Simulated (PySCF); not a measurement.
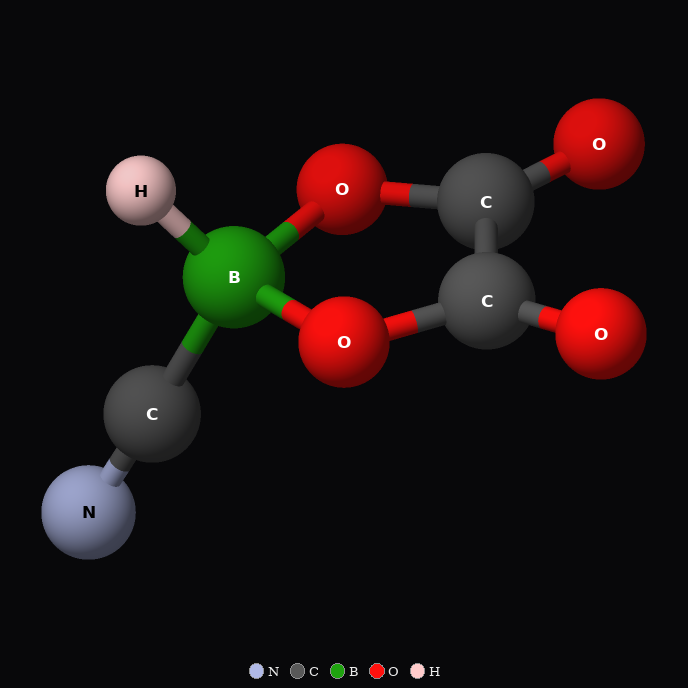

The species has charge −1 and is a spin singlet. The computed structure is the end point of a GFN2-xTB optimisation. No frequency run is at hand to confirm it as a minimum. Method: CAM-B3LYP/def2-SVPD, gas phase (PySCF 2.14.0).

Question: What is the HOMO energy (Kohn–Sham orbital)?

Answer: −5.44 eV.

Question: What is the mean static polarisability?

Answer: 68.8 bohr³.

The geometry is semi-empirical. Around B such bond lengths and angles can be off by a tenth of an ångström or more and by several degrees, and values that hang on the shape move with them.

The TDDFT CAM-B3LYP/def2-SVPD run behind this (10 atoms in its input) needed 1.7 min on one thread (processor not recorded).
